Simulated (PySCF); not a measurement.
**Run report: Si2PH5O4, EPR calculation**

- system: Si2PH5O4, multiplicity 3, SMILES O=P(O)(O)O[Si][SiH3]
- method: UKS B3LYP, IGLO-III on O P Si, pcH-1 on H, non-relativistic, mean-field spin-orbit, GIAO (PySCF 2.14.0)

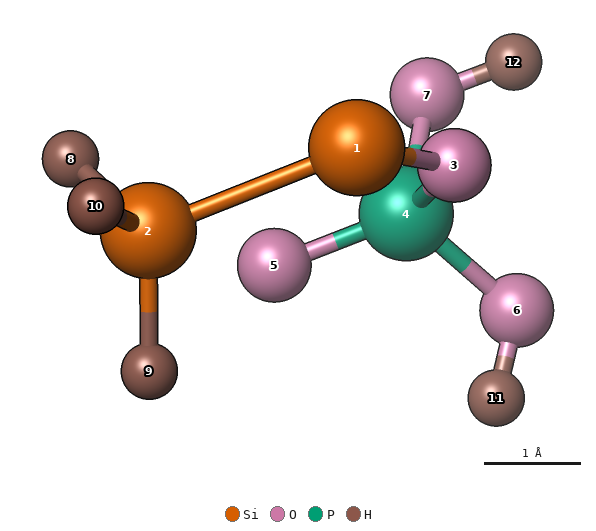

The input geometry (ball-and-stick view, seen at a tilt; atoms are numbered from 1 in the order of the input).

The input
```
{"job": {"kind": "epr"}, "charge": 0, "multiplicity": 3}
Si     0.978084     1.267471    -1.165475
Si     2.443653    -0.066680     0.100867
O     -0.700780     0.923926    -0.967093
P     -1.298482    -0.058044     0.146615
O     -0.269404    -0.850911     0.850580
O     -2.427489    -0.892373    -0.634883
O     -2.176161     0.877092     1.094308
H      2.318002     0.181120     1.563271
H      2.320288    -1.509447    -0.249501
H      3.771613     0.439701    -0.373414
H     -2.081151    -1.731086    -0.965707
H     -2.839887     1.391636     0.617421
```

The first line tells a small driver script what to run in PySCF; the rest is the geometry in Å.

Machine: 1 CPU thread, shared host.

Launched with:
```bash
OMP_NUM_THREADS=1 python <driver script> task.json out
```

The program's output
```
UKS, coarse grid
  cycle   1  E = -1224.18495580  |g| = 1.04e+00
  cycle   2  E = -1222.86580645  |g| = 1.93e+00
  cycle   3  E = -1224.45395910  |g| = 4.49e-01
  cycle   4  E = -1224.53339492  |g| = 1.10e-01
  cycle   5  E = -1224.53780963  |g| = 6.91e-02
  cycle   6  E = -1224.53956547  |g| = 2.13e-02
  cycle   7  E = -1224.53970486  |g| = 9.43e-03
  cycle   8  E = -1224.53973967  |g| = 1.97e-03
  cycle   9  E = -1224.53974281  |g| = 9.46e-04
UKS, final grid
  cycle   1  E = -1224.53974149  |g| = 1.40e-03
  cycle   2  E = -1224.53973954  |g| = 2.75e-03
  cycle   3  E = -1224.53974231  |g| = 3.06e-04
  cycle   4  E = -1224.53974234  |g| = 5.66e-05
  cycle   5  E = -1224.53974235  |g| = 5.40e-05
  cycle   6  E = -1224.53974235  |g| = 1.04e-05
E = -1224.53974235 Eh   <S^2> = 2.0032 (exact 2.0000)
g shifts (ppm)      1          2          3
  rmc          -147       -147       -147
  gc             28         51         32
  oz_so       -1714       -345        245
  total       -1833       -442        130
hyperfine (MHz)  atom isotope    a_iso     a_fc   dipolar eigenvalues
    0  29Si    -362.11    -363.71    -63.08    -18.89     81.98
    1  29Si     -77.65     -77.83    -30.14     14.55     15.59
    2   17O     -35.96     -35.92     -8.78      1.35      7.43
    3   31P      32.47      32.56     -4.12     -3.22      7.35
    4   17O      -0.92      -0.92     -1.20      0.46      0.74
    5   17O      -0.48      -0.47     -0.93      0.46      0.47
    6   17O      -0.25      -0.25     -0.88      0.42      0.46
    7    1H      38.57      38.57     -2.95     -0.54      3.49
    8    1H      37.90      37.90     -2.96     -0.55      3.51
    9    1H      -3.97      -3.98     -2.71     -1.79      4.50
   10    1H      -0.11      -0.11     -0.96     -0.63      1.59
   11    1H      -0.08      -0.08     -0.99     -0.79      1.79
zero-field splitting (cm-1)  D = -0.7554  E = -0.0118  (spin-spin 0.1765, spin-orbit -0.9238)
```

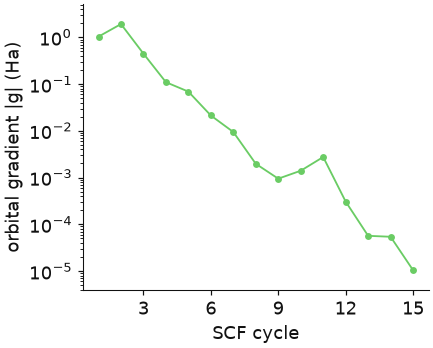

Convergence of the self-consistent field: orbital gradient |g| against the SCF cycle. All cycles printed in the log are drawn one after another.

Results in brief

| quantity | value |
| --- | --- |
| outcome | converged |
| total energy | −1224.539742 hartree |
| ⟨S²⟩ | 2.003 |
| isotropic g | 2.0016 |
| wall time | 3.4 min |
| peak memory | 1.3 GiB |

Hardware used: one thread of Intel Xeon Platinum 8259CL. The machine was shared with other jobs.
